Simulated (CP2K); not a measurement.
# The F K edge of vinyl fluoride in the gas phase

Vinyl fluoride (C₂H₃F) as a free molecule: its F 1s excitations, computed by linear-response time-dependent DFT in CP2K (PBE with 45 % exact exchange, aug-cc-pVTZ basis) at a relaxed geometry; the core level is corrected by the GW2X method. Each line is drawn as a Gaussian of 0.6 eV full width. The dashed line marks the ionisation threshold.

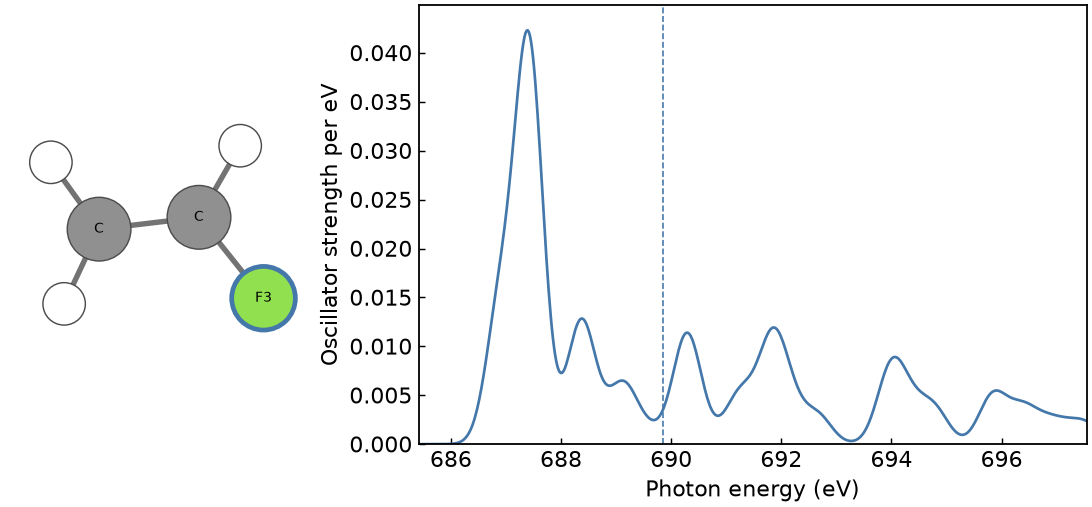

The first maximum lies at 687.4 eV, 2.5 eV below the threshold at 689.9 eV. Measured lines are widened by vibrations, which aren't included, and lines and thresholds may lie up to about 3 eV away. Lines above the threshold stand for a continuum and depend on the basis set.

The run (CP2K, core-level spectrum, PBEh(45%), all-electron, C2H3F, 6 atoms, basis aug-cc-pVTZ) took 21 s on 2 threads of Arm Neoverse V2, shared host.
